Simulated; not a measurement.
# Single-point calculation, with input and output: LaB$_{5}$

The run: single-point calculation of LaB$_{5}$ (slab, 24 atoms in the cell). Method and program: DFT PBE, scalar-relativistic, plane waves, PAW.

It belongs to a series of runs on one base structure; here: ramp position: 0.635.

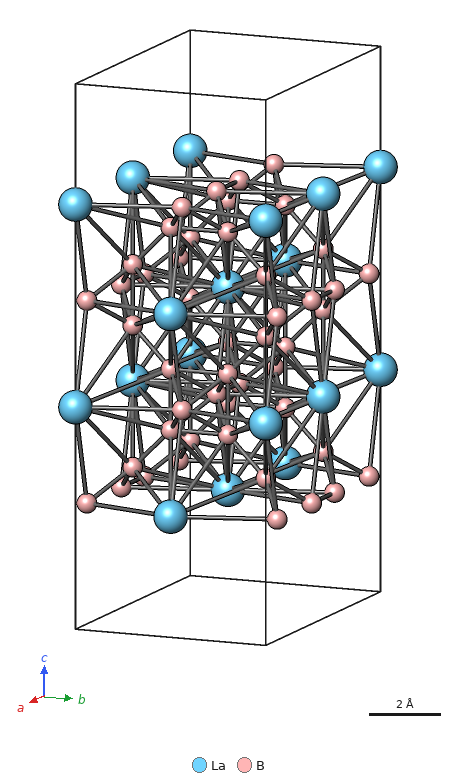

**Figure 1.** The structure as given in the input (ball-and-stick view of the 2 × 1 repeat of the cell, with the vacuum cut short, seen slightly off an axis).

### The input
```yaml
crystal:
  lattice:
    - [4.1547462316, 0.0, 0.0]
    - [0.0, 5.875698469, 0.0]
    - [0.0, 0.0, 23.8135477035]
  atoms:
    - { symbol: La, position: [0.0, 0.5, 0.3149467729] }
    - { symbol: B, position: [0.8001637366, 0.0, 0.3149467729] }
    - { symbol: B, position: [0.1998362634, 0.0, 0.3149467729] }
    - { symbol: B, position: [0.5, 0.8499181317, 0.3519776183] }
    - { symbol: B, position: [0.5, 0.1500818683, 0.3519776183] }
    - { symbol: B, position: [0.5, 0.6500818683, 0.4012847455] }
    - { symbol: B, position: [0.5, 0.3499181317, 0.4012847455] }
    - { symbol: La, position: [0.0, 0.0, 0.438315591] }
    - { symbol: B, position: [0.8001637366, 0.5, 0.438315591] }
    - { symbol: B, position: [0.1998362634, 0.5, 0.438315591] }
    - { symbol: B, position: [0.5, 0.3499181317, 0.4753464364] }
    - { symbol: B, position: [0.5, 0.6500818683, 0.4753464364] }
    - { symbol: B, position: [0.5, 0.1500818683, 0.5246535636] }
    - { symbol: B, position: [0.5, 0.8499181317, 0.5246535636] }
    - { symbol: La, position: [0.0, 0.5, 0.561684409] }
    - { symbol: B, position: [0.8001637366, 0.0, 0.561684409] }
    - { symbol: B, position: [0.1998362634, 0.0, 0.561684409] }
    - { symbol: B, position: [0.5, 0.8499181317, 0.5987152545] }
    - { symbol: B, position: [0.5, 0.1500818683, 0.5987152545] }
    - { symbol: B, position: [0.5, 0.6500818683, 0.6480223817] }
    - { symbol: B, position: [0.5, 0.3499181317, 0.6480223817] }
    - { symbol: La, position: [0.0, 0.0, 0.6850532271] }
    - { symbol: B, position: [0.8001637366, 0.5, 0.6850532271] }
    - { symbol: B, position: [0.1998362634, 0.5, 0.6850532271] }
basis:
  ecutwfc: 420
kpoints:
  mp_grid: { grid: [8, 6, 1] }
hamiltonian:
  xc: pbe
scf:
  occupations: { method: gaussian, width: 0.1 }
  max_iter: 65
output:
  forces: true
  stress: true
  eigenvalues: true
efield:
  axis: 3
  dipole_correction: true
  ramp_width: 0.04
  ramp_position: 0.635
```

Machine: 4 threads of Intel Xeon (Sapphire Rapids), 16 GiB of memory available, shared host.

Launched with:
```bash
dft run input.yaml --threads 4 --pin off --max-ram 10240MiB --backend cpu --events-out ev --progress --plain --runs-dir out
```

### The program's output
```
Engine: dft, x86_64-unknown-linux-gnu
Pseudopotentials: kind: paw
Pseudopotential: La, paw, valence charge 11, recommended cutoff 420 eV (normal), La.paw
Pseudopotential: B, paw, valence charge 3, recommended cutoff 420 eV (normal), B.paw
Functional definition: PBE
  parameter kappa = 0.804
  parameter beta = 0.06672455060314922
  exchange = pbe_x(kappa = kappa, mu = beta*pi^2/3)
  correlation = pbe_c(beta = beta)
Crystal: 24 atoms, lattice volume = 581.337 Å³
Basis set: ecut = 420 eV, 11273 PW (Γ), exchange–correlation on 60×80×320 points (8 copies of the dense FFT grid, shifted against one another)
Bands: 76, of which v1, the nominal top of the filled ones, is band 52 counted from 1 (51 counted from 0)
Symmetry: 4 space group operations
k-points: 20 of 48
Non-local potential: La, projectors of the file, l = 0: 3, l = 1: 2, l = 2: 2, l = 3: 3
Non-local potential: B, projectors of the file, l = 0: 2, l = 1: 2, l = 2: 1
PAW form: soft (Blöchl's): semilocal exchange-correlation on the pseudo side does not see the compensation charge
PAW one-centre angular grid: La, 590 points (default); XC on 64 Gauss nodes
PAW one-centre angular grid: B, 110 points (default); XC on 64 Gauss nodes
Initial density: superposition of atomic densities (neutral atoms: chi_scale 0, normalization atom), corrected by the library's trained network
Initial wavefunctions: pseudopotential atomic-orbital guess
Functional: x = pbe(κ = 0.804, μ = 0.2195149727645171), c = pbe(β = 0.06672455060314922)
Error: efield: ion 19 (B) at fractional coordinate 0.6480 along the field axis lies inside the sawtooth ramp with 2 of the planes that the density is read on at each end, [0.6225, 0.6875] — the ramp must sit in vacuum (an ion there feels the fictitious reversed slope); set or move the ramp (efield.ramp_position / ramp_width) or move the geometry
```

### What the run reported

```tsv
quantity	value
outcome	refused by the program
```

### What went wrong

The program refused the input: “efield: ion 19 (B) at fractional coordinate 0.6480 along the field axis lies inside the sawtooth ramp with 2 of the planes that the density is read on at each end, [0.6225, 0.6875] — the ramp must sit in vacuum (an ion there feels the fictitious reversed slope) …”

The PBE single point behind this (24 atoms in its input) lasted 0.37 s of wall time on 4 threads of Intel Xeon Platinum 8488C (Sapphire Rapids). The machine was shared, so the time is rough. The program was a development build.
